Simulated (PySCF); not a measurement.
C7H3NO5W (W(CNMe)(CO)5)

Input file:

```
{"job": {"kind": "uv", "xc": "CAM-B3LYP", "basis": "def2-SVPD", "ip": false, "nstates": 10}, "charge": 0, "multiplicity": 1}
W     -0.006015     0.004029    -1.185137
C     -0.004800    -0.001624     0.939034
N     -0.004352    -0.005043     2.110111
C      0.006663    -0.008933     3.512771
H      0.532871     0.880272     3.891535
H      0.518744    -0.908324     3.886771
H     -1.022813    -0.001689     3.901503
C     -0.005001     0.007030    -3.236155
O     -0.003381     0.006854    -4.382590
C      2.060176    -0.008729    -1.177070
O      3.204862    -0.016246    -1.172960
C     -2.072430     0.015249    -1.174953
O     -3.217135     0.020191    -1.168172
C      0.006088     2.070269    -1.170706
O      0.012299     3.214892    -1.160399
C     -0.015914    -2.062033    -1.178689
O     -0.018391    -3.206745    -1.174653
```

Command:

```sh
OMP_NUM_THREADS=2 python probes_run.py task.json out
```

Geometry: PBE0-D3(BJ)/def2-SVP; core potentials replace the inner electrons of W.

Computed with PySCF 2.14.0, CAM-B3LYP/def2-SVPD, SCF density, gas phase, scalar-relativistic core potentials on the heavy atoms.

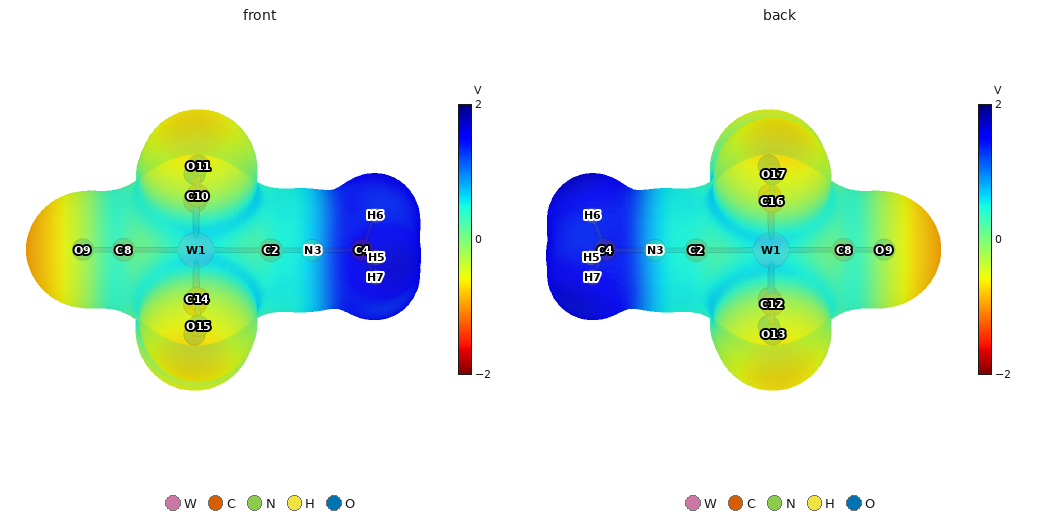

Figure 1. The molecular electrostatic potential painted on the density surface at 0.002 e/bohr³, seen from the front and from behind; the colour scale runs from red (negative) to blue (positive).

### Which sites attract a positive test charge, and which a negative one?

A positive charge is drawn to the negative regions and a negative charge to the positive ones. The most negative region (about −0.9 V) lies over O9, the most positive (about +1.7 V) over C4, H5, H6 and H7.

### How polar is the molecule by this calculation?

Its dipole moment is 6.35 D.

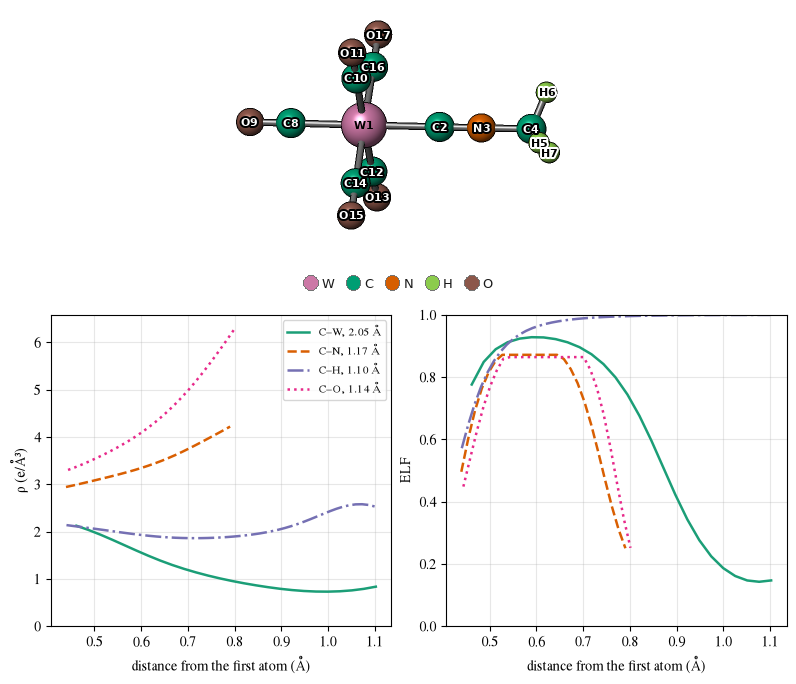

Figure 2. Electron density and ELF along straight lines between neighbouring atoms. The curves leave out the atomic cores. The structure is drawn too.

### Compare the contacts.

C–W (2.05 Å): ρ is about 0.74 e/Å³ halfway; the ELF peaks at about 0.95 in the valence shell of C, 0.6 Å from its nucleus, and is about 0.15 at the midpoint.
C–N (1.17 Å): ρ is about 3.3 e/Å³ halfway; the ELF peaks at about 0.85 between the atoms: a short, multiple covalent bond.
C–H (1.10 Å): the density is about 2 e/Å³ at the midpoint; the ELF climbs to about 1 towards the hydrogen, as it does in any bond to H (a covalent bond by its length).
C–O (1.14 Å): the density is about 3.9 e/Å³ at the midpoint; the ELF peaks at about 0.85 between the atoms (a multiple bond).

Timing: the TDDFT CAM-B3LYP/def2-SVPD run behind this (17 atoms in its input) took 2.3 min (wall time) on 2 threads of Intel Xeon Platinum 8488C, with a peak memory of 2.7 GiB. The host was shared with other jobs, which can slow a run.
